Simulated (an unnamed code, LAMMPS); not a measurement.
# Molecular dynamics of glassy 65SiO2-8Al2O3-28SrO (mol %) (115 atoms), part 2 of 3

How do the atoms of glassy 65SiO2-8Al2O3-28SrO (mol %) (115 atoms) move, and what local order do they keep?

unnamed code; Kohn-Sham DFT, PBE, PAW (set soft_2), plane waves.

The cell: 26 Si, 6 Al, 11 Sr and 72 O. The quench rate of 20 K/ps is orders of magnitude faster than experiment. The starting topology of bonds comes from the classical model. Only the Γ point is sampled, in a cell whose shortest periodic width is 12 Å.

So far: The structure; Making the structure; Dynamics started at 300 K.

### Step 3. Dynamics started at 300 K (continued)

The trajectory, sampled:

```csv
time (fs),T (K),potential (meV/atom)
0.0,297,0.0
9.0,492,-29.1
17.0,477,-29.8
26.0,439,-27.5
35.0,356,-18.4
43.0,411,-29.5
52.0,453,-36.1
61.0,411,-30.8
69.0,388,-30.7
78.0,423,-36.3
87.0,441,-41.5
95.0,412,-41.2
104.0,352,-36.8
113.0,417,-46.0
121.0,375,-45.5
130.0,383,-46.2
```

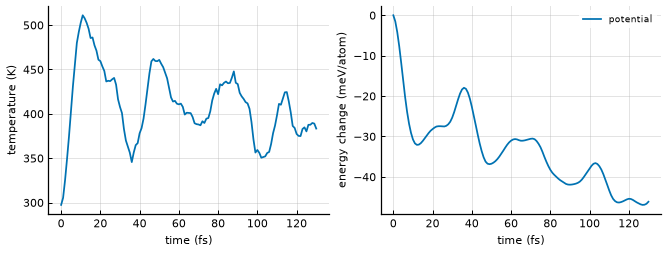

Temperature and energies against time.

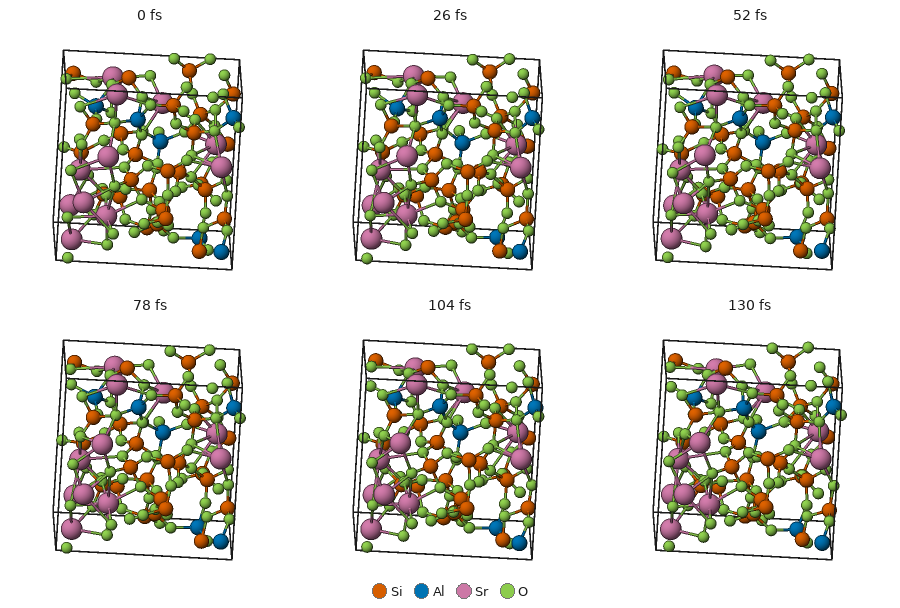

6 frames of the run. Bonds to atoms that aren't drawn are left out.

Mean square displacement from the first frame to the last: Si 0.053 Å², Al 0.071 Å², Sr 0.094 Å², O 0.086 Å².

Mean square displacement against time lag:

```csv
time lag (fs),Al (Å²),O (Å²),Si (Å²),Sr (Å²)
10,0.00413,0.00567,0.00323,0.00124
20,0.0135,0.0175,0.00919,0.00484
30,0.0226,0.0294,0.0136,0.0105
40,0.0287,0.0405,0.0169,0.0178
50,0.0324,0.0496,0.0208,0.0262
60,0.0349,0.0553,0.0245,0.0355
```

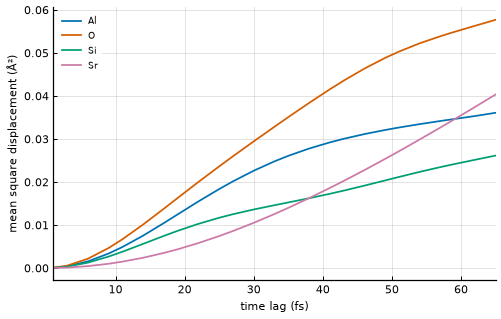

Mean square displacement, plotted against time lag.

Over the second half of 130 fs the temperature averages 398 K with swings of 25 K r.m.s. From first frame to last Sr has the largest mean square displacement, 0.094 Å² at the end; the farthest move is 0.65 Å. The mean temperature of 398 K lies well off the 300 K of the input, so the thermostat hasn't yet brought the run to equilibrium. The count of bonds goes from 184 in the first frame to 187 in the last, by one set of cutoffs: 5 pairs passed out of them and 8 came within. The run spans 0.13 ps, too short for its means to be equilibrium values.

### Step 4. Local order late in the run

The g(r) is a mean over the second half; what follows it is taken at the last frame.

Density 3.07 g/cm³, 14.17 Å³ an atom.

Mean of 15 frames. g(r), total and by pair (bins of 0.2 Å):

```csv
r (Å),total,O-O,O-Si,O-Sr,O-Al,Si-Si,Si-Sr
1.50,0.52,0.00,1.84,0.00,0.00,0.00,0.00
1.70,3.63,0.00,11.38,0.00,6.29,0.00,0.00
1.90,0.33,0.00,0.06,0.00,4.88,0.00,0.00
2.10,0.00,0.00,0.00,0.00,0.00,0.00,0.00
2.30,0.16,0.00,0.00,1.28,0.05,0.00,0.00
2.50,0.92,1.28,0.00,3.33,0.29,0.00,0.00
2.70,1.83,4.08,0.02,1.62,0.33,0.05,0.00
2.90,0.80,1.46,0.10,0.85,0.00,1.34,0.00
3.10,0.88,0.90,0.27,0.86,0.24,3.27,1.01
3.30,0.84,0.69,0.58,0.90,0.62,1.71,1.73
3.50,0.91,0.75,1.03,0.68,0.96,0.00,2.92
3.70,1.16,0.84,1.73,0.79,1.29,0.11,2.00
3.90,1.05,0.65,1.58,0.76,1.29,0.78,2.19
4.10,1.14,0.67,1.69,0.84,1.69,1.29,1.16
4.30,1.06,0.66,1.61,0.91,1.54,1.42,0.59
4.50,1.00,0.83,1.05,1.21,1.50,1.29,0.73
4.70,1.00,1.06,0.81,1.25,1.01,1.02,0.42
4.90,1.06,1.46,0.58,1.41,0.80,0.94,0.52
5.10,1.10,1.56,0.65,1.16,0.56,1.15,0.89
5.30,1.03,1.36,0.81,0.98,0.52,0.78,0.60
5.50,0.93,1.02,0.80,0.82,1.01,0.96,1.02
5.70,0.97,0.91,1.07,0.74,1.02,1.52,0.84
```

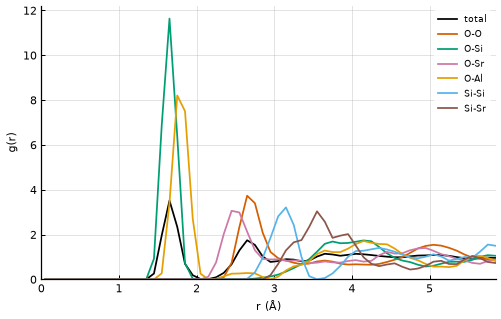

Pair distribution functions, lightly smoothed.

Bonds by pair of elements; cutoffs follow the first minimum of g(r), held within bounds set by covalent radii, and pairs that aren't listed don't count as bonded:

```csv
pair A-B,cutoff (Å),bonds,mean length (Å),spread (Å),shortest (Å),B about A,A about B
O-Si,2.12,104,1.65,0.038,1.58,1.44,4
O-Sr,3.05,59,2.59,0.202,2.25,0.819,5.36
O-Al,2.19,24,1.77,0.05,1.68,0.333,4
```

How many atoms have how many bonded neighbours:

```csv
element,mean,2,3,4,5,6
Al,4,0,0,6,0,0
O,2.60,37,27,8,0,0
Si,4,0,0,26,0,0
Sr,5.36,0,0,2,3,6
```

Bond angles, per cent of each kind in bins of 5°:

```csv
angle (°),O-Si-O,O-Sr-O,Si-O-Sr,O-Al-O,Si-O-Si
55–60,0.0,5.3,0.0,0.0,0.0
60–65,0.0,5.3,0.0,0.0,0.0
65–70,0.0,4.5,0.0,0.0,0.0
70–75,0.0,2.3,0.0,0.0,0.0
75–80,0.0,7.6,0.0,0.0,0.0
80–85,0.0,14.4,4.6,0.0,0.0
85–90,0.0,2.3,6.2,2.8,0.0
90–95,0.0,6.1,4.6,11.1,0.0
95–100,3.9,5.3,3.1,16.7,0.0
100–105,20.5,6.1,10.8,13.9,0.0
105–110,32.7,3.8,12.3,13.9,0.0
110–115,25.0,4.5,20.0,13.9,0.0
115–120,13.5,3.8,6.2,11.1,9.4
120–125,3.9,5.3,4.6,11.1,3.1
125–130,0.6,0.8,9.2,0.0,3.1
130–135,0.0,4.5,1.5,0.0,6.2
135–140,0.0,3.8,7.7,2.8,18.8
140–145,0.0,3.0,3.1,0.0,12.5
145–150,0.0,3.8,1.5,0.0,12.5
150–155,0.0,1.5,1.5,2.8,9.4
155–160,0.0,1.5,3.1,0.0,18.8
160–165,0.0,3.0,0.0,0.0,6.2
165–170,0.0,0.8,0.0,0.0,0.0
170–175,0.0,0.8,0.0,0.0,0.0
```

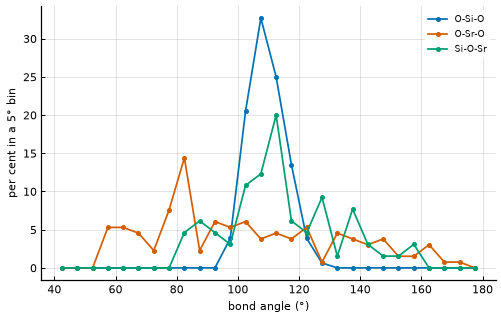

Distributions of the most common bond angles.

Bond angles (no mean is given where the spread exceeds 20°):

```csv
angle,count,mean (°),spread (°)
O-Si-O,156,109,5.8
O-Sr-O,132,-,-
Si-O-Sr,65,114,18.4
O-Al-O,36,108,13.3
Si-O-Si,32,143,12.4
```

Oxygen atoms by the number of network formers (Si, P, Ge, B, Al, As, Ga) bound to them:

```csv
network formers bound to O,O atoms,per cent
0,0,0
1,16,22.2
2,56,77.8
```

Network units: each former by its oxygen neighbours and how many of them bridge to another former:

```csv
former,O neighbours,bridging O,atoms
Si,4,2,3
Si,4,3,10
Si,4,4,13
Al,4,4,6
```

Bond length by coordination (bonds to H left out):

```csv
element,coordination,atoms,mean bond length (Å)
O,2,37,1.67
O,3,27,2.08
O,4,8,2.32
Sr,4,2,2.50
Sr,5,3,2.52
Sr,6,6,2.64
```

Rings of the network by King's shortest-path rule, up to 12 atoms, one path for each pair of neighbours; H, halogens, alkali and alkaline-earth atoms are left out, and the last column divides by all other atoms, bonded or not:

```csv
ring size (atoms),rings,per network atom
8,4,0.038
10,8,0.077
12,9,0.087
```

For some of the pairs, g(r) has its first main peak near 2.7 Å (O-O), 1.6 Å (O-Si), 2.5 Å (O-Sr), 1.8 Å (O-Al), 3.1 Å (Si-Si) and 3.6 Å (Si-Sr). With the cutoffs above, all Al atoms have 4, 51 % of O atoms have 2, all Si atoms have 4 and 55 % of Sr atoms have 6 bonded neighbours. The O-Si-O angle averages 109° with a spread of 6°. 78 % of the oxygens bridge two formers (Si and Al) and 22 % are non-bridging. The commonest Si unit has 4 oxygens, 4 of them shared with other formers (13 of 26 atoms). Rings of 12 atoms are the most common (43 % of those counted); sizes run from 8 to 12, where the search stops.

Run time: 43 min on 4 threads of AMD EPYC 7R43 (Zen 3), shared host (unnamed code, dynamics of 130 steps, PBE, Sr11Al6Si26O72, 115 atoms, k-mesh 1×1×1, cutoff 420 eV).

(Continued in part 3 of 3.)

[Logs are printed without paths, hosts, clocks, repeated set-up lines and the standing remarks that a program may print on its own settings, such as how far it seeks lower states.]

[Hosts, paths, dates, database ids (printed as entryN), source tags and the programs' standing remarks are cut or masked in the printed files.]
